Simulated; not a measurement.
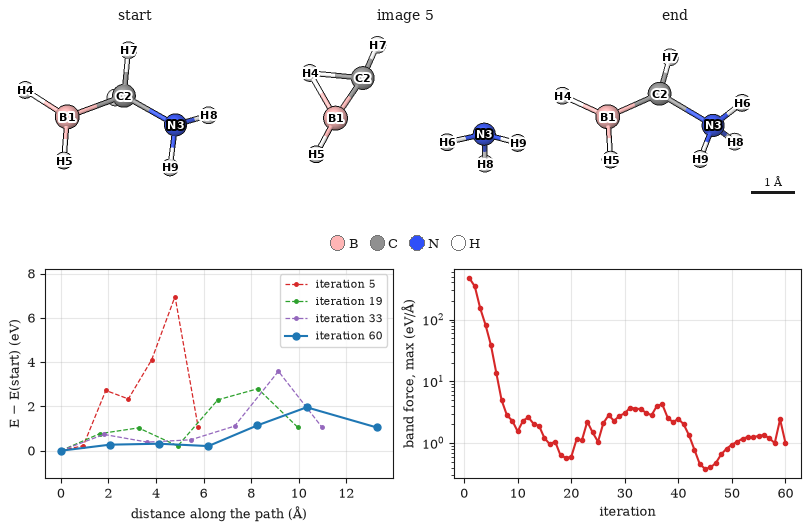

A search for the minimum-energy path of CH6BN by the nudged elastic band. Images are numbered from 0 (start) to 6 (end). The plot follows the band through its iterations. The picture is a ball-and-stick view, seen at a tilt.

All numbers below come from RKS B3LYP/6-31G* in the program. Set-up: 5 movable images; climbing image; force threshold 0.05 eV/Å; iteration limit 60; starting path through a guess of the saddle point.

Q: Judge this run.

A: The result isn't final. The band hadn't converged when the run stopped after 60 iterations. The largest component of the band force went from 470 to 1 eV/Å. The barrier read from it is provisional: over the last two iterations the highest image moved from 2.02 eV to 1.96 eV. The first iteration put the highest image at 81.78 eV. The energy climbs by 1.96 eV to image 5 and then falls by 0.91 eV, so the end point sits at +1.05 eV. The profile has 2 maxima (images 2, 5) with a dip at image 3 (+0.21 eV), which on an unconverged band is provisional.

Cost: 10 min on 1 thread of Intel(R) Xeon(R) Platinum 8488C (Sapphire Rapids), on a shared host, peak memory 0.12 GiB.
